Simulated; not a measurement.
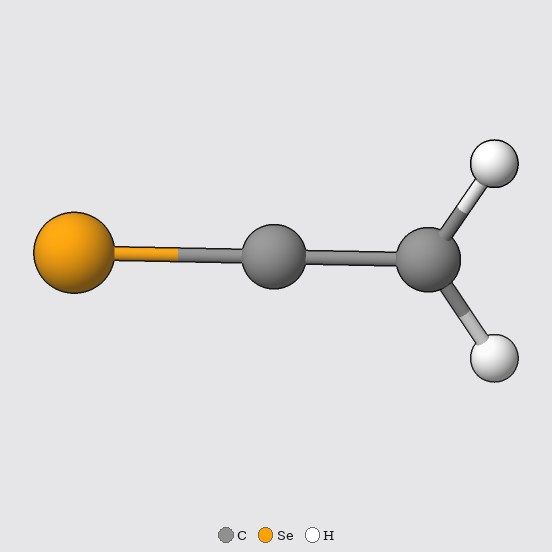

The geometry was computed by an optimisation with PBE-D4/def2-SVP. No frequency run is at hand to confirm it as a minimum. Properties computed with RKS PBE-D4/def2-SVP.

Q: Give the dipole moment at this level.

A: 0.83 D.

The run behind this (5 atoms in its input) took 2.9 s on 2 threads of Arm Neoverse V2. The host was shared, and the program was a development build.
